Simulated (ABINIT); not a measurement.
Run report: MnHg$_{2}$Ir, hubbard response calculation (part 1 of 3)

- system: MnHg$_{2}$Ir (P6/mmm, 4 atoms in the cell)
- method: Kohn-Sham DFT of a periodic cell, PBEsol, DFT+U, unnamed-code PAW PBE default generated set, frozen core, spin-polarised (ABINIT 10.8.3)

The structure was built on a prototype by a generator; it need not be a known phase.

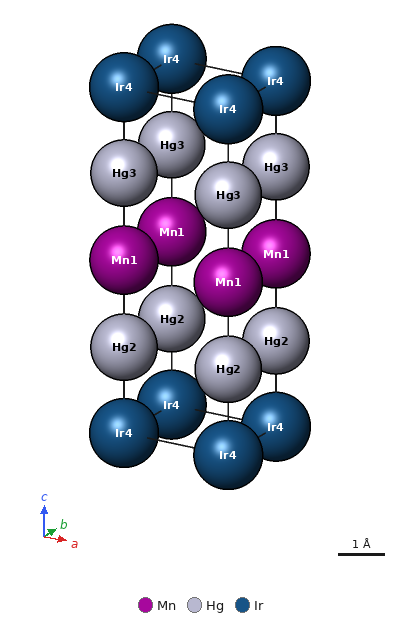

**Figure 1.** The input geometry (spheres-only view of the cell of the calculation, seen slightly off an axis; atoms are numbered from 1 in the order of the input). An atom can appear more than once, as a periodic image.

## The input
```
# Datasets
ndtset 2

# Pseudopotentials
pp_dirpath "./"
pseudos "Mn.GGA_PBE-dft.xml, Hg.GGA_PBE-dft.xml, Ir.GGA_PBE-dft.xml"

# Structure
acell 6.4579596959 6.4579596932 14.643658382
rprim
     1.0000000000     0.0000000000     0.0000000000
    -0.5000000002     0.8660254037     0.0000000000
     0.0000000000     0.0000000000     1.0000000000
ntypat 3
znucl 25 80 77
natom 4
typat 1 2 2 3
xred
            0.0            0.0            1/2
            0.0            0.0   0.2483074000
            0.0            0.0   0.7516926000
            0.0            0.0            0.0

# Plane-wave basis
ecut 419.055348 eV
pawecutdg 30.8
pawxcdev 0
pawovlp -1

# k points
kptopt 2
ngkpt 4 4 2
nshiftk 1
shiftk 0.0 0.0 0.0

# Exchange and correlation
ixc -116133

# Bands and occupations
nband 45
occopt 4
tsmear 0.1 eV

# Spin
nsppol 2
spinat
     0.0000000000     0.0000000000     4.0000000000
     0.0000000000     0.0000000000     0.0000000000
     0.0000000000     0.0000000000     0.0000000000
     0.0000000000     0.0000000000    -0.6000000000
nsym 1

# DFT+U
usepawu 1
lpawu 2 -1 -1
upawu 4.0 0.0 0.0 eV
jpawu 0.0 0.0 0.0 eV
dmatpuopt 1

# SCF cycle
nstep 120
tolvrs 1.0e-9

# Output
prteig 0
prtebands 0
prtden 0
prtwf 0

# Linear response
irdwfk 1
macro_uj 4
pawujat 1
pawujv1 -0.1 eV
pawujv2 0.1 eV
```

## File gs.abi
```
# Pseudopotentials
pp_dirpath "./"
pseudos "Mn.GGA_PBE-dft.xml, Hg.GGA_PBE-dft.xml, Ir.GGA_PBE-dft.xml"

# Structure
acell 6.4579596959 6.4579596932 14.643658382
rprim
     1.0000000000     0.0000000000     0.0000000000
    -0.5000000002     0.8660254037     0.0000000000
     0.0000000000     0.0000000000     1.0000000000
ntypat 3
znucl 25 80 77
natom 4
typat 1 2 2 3
xred
            0.0            0.0            1/2
            0.0            0.0   0.2483074000
            0.0            0.0   0.7516926000
            0.0            0.0            0.0

# Plane-wave basis
ecut 419.055348 eV
pawecutdg 30.8
pawxcdev 0
pawovlp -1

# k points
kptopt 2
ngkpt 4 4 2
nshiftk 1
shiftk 0.0 0.0 0.0

# Exchange and correlation
ixc -116133

# Bands and occupations
nband 45
occopt 4
tsmear 0.1 eV

# Spin
nsppol 2
spinat
     0.0000000000     0.0000000000     4.0000000000
     0.0000000000     0.0000000000     0.0000000000
     0.0000000000     0.0000000000     0.0000000000
     0.0000000000     0.0000000000    -0.6000000000
nsym 1

# DFT+U
usepawu 1
lpawu 2 -1 -1
upawu 4.0 0.0 0.0 eV
jpawu 0.0 0.0 0.0 eV
dmatpuopt 1

# SCF cycle
nstep 120
tolvrs 1.0e-9

# Output
prteig 0
prtebands 0
prtden 0
```

Launch command:
```bash
abinit gs.abi > log 2>&1
ln -s gso_WFK runi_DS1_WFK
ln -s gso_WFK runi_DS2_WFK
abinit run.abi > log 2>&1
lruj runo_DS1_LRUJ.nc runo_DS2_LRUJ.nc > lruj.log 2>&1
```

## Output
```
.Version 10.8.3 of ABINIT
 DATASET    1 : space group P1 (#  1); Bravais aP (primitive triclinic)
================================================================================
 Values of the parameters that define the memory need for DATASET  1.
     intxc =       0    ionmov =       0      iscf =      17    lmnmax =      31
     lnmax =       9     mgfft =      54  mpssoang =       4    mqgrid =    3659
     natom =       4  nloc_mem =       2    nspden =       2   nspinor =       1
    nsppol =       2      nsym =       1    n1xccc =       1    ntypat =       3
    occopt =       4   xclevel =       2
       mpw =        1542          nfft =       31104          nkpt =          20
 PAW method is used; the additional fine FFT grid is defined by:
   mgfftf=        75    nfftf =     97200
================================================================================
================================================================================

 DATASET    2 : space group P1 (#  1); Bravais aP (primitive triclinic)
================================================================================
 Values of the parameters that define the memory need for DATASET  2.
     intxc =       0    ionmov =       0      iscf =      17    lmnmax =      31
     lnmax =       9     mgfft =      54  mpssoang =       4    mqgrid =    3659
     natom =       4  nloc_mem =       2    nspden =       2   nspinor =       1
    nsppol =       2      nsym =       1    n1xccc =       1    ntypat =       3
    occopt =       4   xclevel =       2
       mpw =        1542          nfft =       31104          nkpt =          20
 PAW method is used; the additional fine FFT grid is defined by:
   mgfftf=        75    nfftf =     97200
================================================================================
================================================================================

--------------------------------------------------------------------------------
------------- Echo of variables that govern the present computation ------------
--------------------------------------------------------------------------------
 -outvars: echo values of preprocessed input variables --------
            acell      6.4579596959E+00  6.4579596932E+00  1.4643658382E+01 Bohr
              amu      5.49380500E+01  2.00590000E+02  1.92220000E+02
         atvshift1      -0.00367   -0.00367   -0.00367   -0.00367   -0.00367
                         0.00367    0.00367    0.00367    0.00367    0.00367
                         0.00000    0.00000    0.00000    0.00000    0.00000
                         0.00000    0.00000    0.00000    0.00000    0.00000
                         0.00000    0.00000    0.00000    0.00000    0.00000
                         0.00000    0.00000    0.00000    0.00000    0.00000
                         0.00000    0.00000    0.00000    0.00000    0.00000
                         0.00000    0.00000    0.00000    0.00000    0.00000
         atvshift2       0.00367    0.00367    0.00367    0.00367    0.00367
                        -0.00367   -0.00367   -0.00367   -0.00367   -0.00367
                         0.00000    0.00000    0.00000    0.00000    0.00000
                         0.00000    0.00000    0.00000    0.00000    0.00000
                         0.00000    0.00000    0.00000    0.00000    0.00000
                         0.00000    0.00000    0.00000    0.00000    0.00000
                         0.00000    0.00000    0.00000    0.00000    0.00000
                         0.00000    0.00000    0.00000    0.00000    0.00000
           diemix      4.50000000E-01
        dmatpuopt           1
             ecut      1.54000000E+01 Hartree
           irdwfk           1
              ixc     -116133
           jdtset        1    2
           kptopt           2
         kptrlatt        4    0    0      0    4    0      0    0    2
          kptrlen      2.58318388E+01
            lpawu           2      -1      -1
         macro_uj        4
            natom           4
            nband          45
        natvshift        5
           ndtset           2
            ngfft          24      24      54
          ngfftdg          36      36      75
             nkpt          20
           nspden           2
           nsppol           2
            nstep         120
             nsym           1
           ntypat           3
           occopt           4
        pawecutdg      3.08000000E+01 Hartree
          pawovlp     -1.0000000000E+00
           pawujv1    -3.6749322176E-03 Hartree
           pawujv2     3.6749322176E-03 Hartree
         pawxcdev           0
           prtden           0
        prtebands           0
           prteig           0
            prtwf           0
            rprim      1.0000000000E+00  0.0000000000E+00  0.0000000000E+00
                      -5.0000000020E-01  8.6602540370E-01  0.0000000000E+00
                       0.0000000000E+00  0.0000000000E+00  1.0000000000E+00
          spgroup           1
           spinat      0.0000000000E+00  0.0000000000E+00  4.0000000000E+00
                       0.0000000000E+00  0.0000000000E+00  0.0000000000E+00
                       0.0000000000E+00  0.0000000000E+00  0.0000000000E+00
                       0.0000000000E+00  0.0000000000E+00 -6.0000000000E-01
           tolvrs      1.00000000E-09
           tsmear      3.67493222E-03 Hartree
            typat      1  2  2  3
            upawu      1.46997289E-01  0.00000000E+00  0.00000000E+00 Hartree
          usepawu           1
           useylm           1
           xangst      0.0000000000E+00  0.0000000000E+00  3.8745451474E+00
                       0.0000000000E+00  0.0000000000E+00  1.9241564635E+00
                       0.0000000000E+00  0.0000000000E+00  5.8249338313E+00
                       0.0000000000E+00  0.0000000000E+00  0.0000000000E+00
            xcart      0.0000000000E+00  0.0000000000E+00  7.3218291910E+00
                       0.0000000000E+00  0.0000000000E+00  3.6361287393E+00
                       0.0000000000E+00  0.0000000000E+00  1.1007529643E+01
                       0.0000000000E+00  0.0000000000E+00  0.0000000000E+00
             xred      0.0000000000E+00  0.0000000000E+00  5.0000000000E-01
                       0.0000000000E+00  0.0000000000E+00  2.4830740000E-01
                       0.0000000000E+00  0.0000000000E+00  7.5169260000E-01
                       0.0000000000E+00  0.0000000000E+00  0.0000000000E+00
            znucl       25.00000   80.00000   77.00000

================================================================================

 chkinp: Checking input parameters for consistency, jdtset=   1.

 chkinp: Checking input parameters for consistency, jdtset=   2.

================================================================================
== DATASET  1 ==================================================================

--- !DatasetInfo
iteration_state: {dtset: 1, }
dimensions: {natom: 4, nkpt: 20, mband: 45, nsppol: 2, nspinor: 1, nspden: 2, mpw: 1542, }
cutoff_energies: {ecut:  15.4, pawecutdg:  30.8, }
electrons: {nelect:   7.20000000E+01, charge:   0.00000000E+00, occopt:   4.00000000E+00, tsmear:   3.67493222E-03, }
meta: {optdriver: 0, ionmov: 0, optcell: 0, iscf: 17, paral_kgb: 0, }
...

 Real(R)+Recip(G) space primitive vectors, cartesian coordinates (Bohr,Bohr^-1):
 R(1)=  6.4579597  0.0000000  0.0000000  G(1)=  0.1548477  0.0894013  0.0000000
 R(2)= -3.2289798  5.5927572  0.0000000  G(2)=  0.0000000  0.1788027  0.0000000
 R(3)=  0.0000000  0.0000000 14.6436584  G(3)=  0.0000000  0.0000000  0.0682889
 Unit cell volume ucvol=  5.2889673E+02 bohr^3
 Angles (23,13,12)=  9.00000000E+01  9.00000000E+01  1.20000000E+02 degrees

 Coarse grid specifications (used for wave-functions):

 getcut: wavevector=  0.0000  0.0000  0.0000  ngfft=  24  24  54
         ecut(hartree)=     15.400   => boxcut(ratio)=   2.08746

 Fine grid specifications (used for densities):

 getcut: wavevector=  0.0000  0.0000  0.0000  ngfft=  36  36  75
         ecut(hartree)=     30.800   => boxcut(ratio)=   2.02275

--- Pseudopotential description ------------------------------------------------
- pspini: atom type   1  psp file is ./Mn.GGA_PBE-dft.xml
 Pseudopotential format is: paw10
 basis_size (lnmax)=  9 (lmn_size= 31), orbitals=   0   0   0   1   1   2   2   2   3
 Spheres core radius: rc_sph= 2.63805767
 Shapefunction is NUMERIC type: directly read from atomic data file
 Radius for shape functions =  2.63805767
 Compensation charge density is not taken into account in XC energy/potential

- pspini: atom type   2  psp file is ./Hg.GGA_PBE-dft.xml
 Pseudopotential format is: paw10
 basis_size (lnmax)=  8 (lmn_size= 26), orbitals=   0   0   0   1   1   2   2   3
 Spheres core radius: rc_sph= 2.63805767
 Shapefunction is NUMERIC type: directly read from atomic data file
 Radius for shape functions =  2.63805767
 Compensation charge density is not taken into account in XC energy/potential

- pspini: atom type   3  psp file is ./Ir.GGA_PBE-dft.xml
 Pseudopotential format is: paw10
 basis_size (lnmax)=  8 (lmn_size= 26), orbitals=   0   0   0   1   1   2   2   3
 Spheres core radius: rc_sph= 2.63805767
 Shapefunction is NUMERIC type: directly read from atomic data file
 Radius for shape functions =  2.63805767
 Compensation charge density is not taken into account in XC energy/potential

   1.25328051E+04                                ecore*ucvol(ha*bohr**3)
--------------------------------------------------------------------------------

-inwffil : will read wavefunctions from disk file runi_DS1_WFK

 ******************************************
 DFT+U Method used: FLL
 ******************************************

================================================================================

--- !BeginCycle
iteration_state: {dtset: 1, }
solver: {iscf: 17, nstep: 120, nline: 4, wfoptalg: 10, }
tolerances: {tolvrs: 1.00E-09, }
...

     iter   Etot(hartree)      deltaE(h)  residm     nres2   difmagsph maxmagsph
 ETOT  1  -521.23165476302    -5.212E+02 4.533E-05 1.718E-03 3.907E+00 3.907E+00
 ETOT  2  -521.23165811145    -3.348E-06 2.832E-05 2.022E-03 1.318E-03 3.909E+00
 ETOT  3  -521.23165962070    -1.509E-06 1.458E-04 5.101E-04 1.277E-03 3.910E+00
 ETOT  4  -521.23166068107    -1.060E-06 2.265E-05 9.805E-05 3.055E-03 3.913E+00
 ETOT  5  -521.23166148858    -8.075E-07 1.366E-04 7.589E-05 2.139E-04 3.913E+00
 ETOT  6  -521.23166185840    -3.698E-07 1.817E-05 4.519E-05 6.340E-05 3.913E+00
 ETOT  7  -521.23166214606    -2.877E-07 1.096E-04 2.684E-05 2.671E-04 3.913E+00
 ETOT  8  -521.23166245945    -3.134E-07 1.994E-05 1.933E-05 3.509E-04 3.914E+00
 ETOT  9  -521.23166263522    -1.758E-07 8.502E-05 1.467E-05 1.461E-04 3.914E+00
 ETOT 10  -521.23166317020    -5.350E-07 2.037E-05 2.725E-06 3.936E-04 3.914E+00
 ETOT 11  -521.23166325912    -8.892E-08 6.430E-05 9.223E-07 6.997E-05 3.914E+00
 ETOT 12  -521.23166329733    -3.821E-08 1.883E-05 1.497E-07 5.321E-05 3.914E+00
 ETOT 13  -521.23166330305    -5.721E-09 4.826E-05 1.769E-08 3.672E-05 3.914E+00
 ETOT 14  -521.23166330332    -2.620E-10 1.696E-05 5.919E-09 3.881E-06 3.914E+00
 ETOT 15  -521.23166330350    -1.866E-10 3.591E-05 1.216E-09 9.765E-06 3.914E+00
 ETOT 16  -521.23166330355    -4.945E-11 1.525E-05 3.666E-10 8.178E-07 3.914E+00

 At SCF step   16       nres2   =  3.67E-10 < tolvrs=  1.00E-09 =>converged.
```

The ABINIT run behind this (4 atoms in its input) took 29 min (wall time) on one thread of Intel Xeon Platinum 8259CL (Skylake/Cascade Lake). The host was shared with other jobs.
